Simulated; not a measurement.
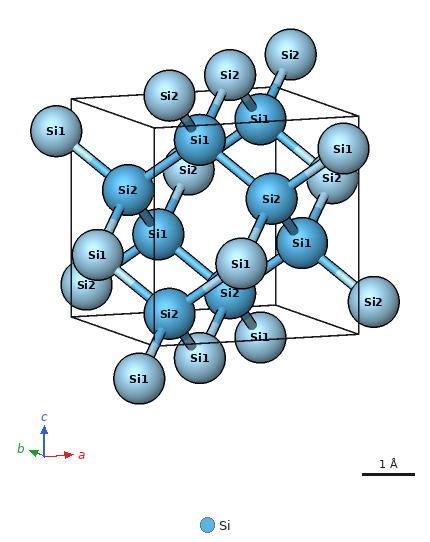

**Figure 1.** The input geometry (ball-and-stick view of the cell 4 times as large as that of the calculation, set on its symmetry axes, seen slightly off an axis; neighbours outside the cell are drawn fainter; atoms are numbered from 1 in the order of the input). An atom can appear more than once, as a periodic image. Near neighbours in the periodic cell (some may lie outside the picture): Si has 4 Si at 1.86 Å.

## Si: single-point calculation

The run: single-point calculation of Si (Fd-3m, 2 atoms in the cell). Method and program: DFT, LDA, all-electron LAPW, Ueff = 30 eV on Si f.

### Input
```yaml
crystal:
  lattice:
    - [0.0, 2.1437337924, 2.1437337924]
    - [2.1437337924, 0.0, 2.1437337924]
    - [2.1437337924, 2.1437337924, 0.0]
  atoms:
    - { symbol: Si, position: [-0.125, -0.125, -0.125] }
    - { symbol: Si, position: [0.125, 0.125, 0.125] }
kpoints:
  mp_grid: { grid: [12, 12, 12] }
scf:
  occupations: { method: fermi_dirac, width: 0.08 }
  max_iter: 50
hamiltonian:
  xc: lda
  pseudopotentials: { kind: all_electron, lapw: { basis_error: 0.001 } }
  hubbard: { sites: [{ species: Si, l: f, u_eff: 30.0 }] }
output:
  forces: true
  stress: true
  eigenvalues: true
  populations: true
```

Machine: 1 thread of Arm Neoverse V1, 112 GiB of memory available, shared host.

Launch command:
```bash
dft run input.yaml --threads 1 --pin off --max-ram 2048MiB --backend cpu --events-out ev --progress --plain --runs-dir out
```

### What the program printed
```
Error: invalid value for `hamiltonian.pseudopotentials.projection_atoms`: `1s2 2s2 2p6 3s2 3p2 4f0` of Si: PBE doesn't bind the shell 4f of the free atom, whose level lies at +1.08 eV. Type another configuration
```

### Outcome

| quantity | value |
| --- | --- |
| outcome | refused by the program |
| space group (tolerance 0.01 Å) | Fd-3m (227) |

### Diagnosis

This input holds a deliberate fault: a U on a shell that isn't there (`hamiltonian.hubbard`). The program refused the input: “invalid value for `hamiltonian.pseudopotentials.projection_atoms`: `1s2 2s2 2p6 3s2 3p2 4f0` of Si: PBE doesn't bind the shell 4f of the free atom, whose level lies at +1.08 eV. Type another configuration”

The run behind this (2 atoms in its input) lasted 0.21 s of wall time on one thread of Arm Neoverse V1. The machine was shared, so the time is rough. The program was a development build.
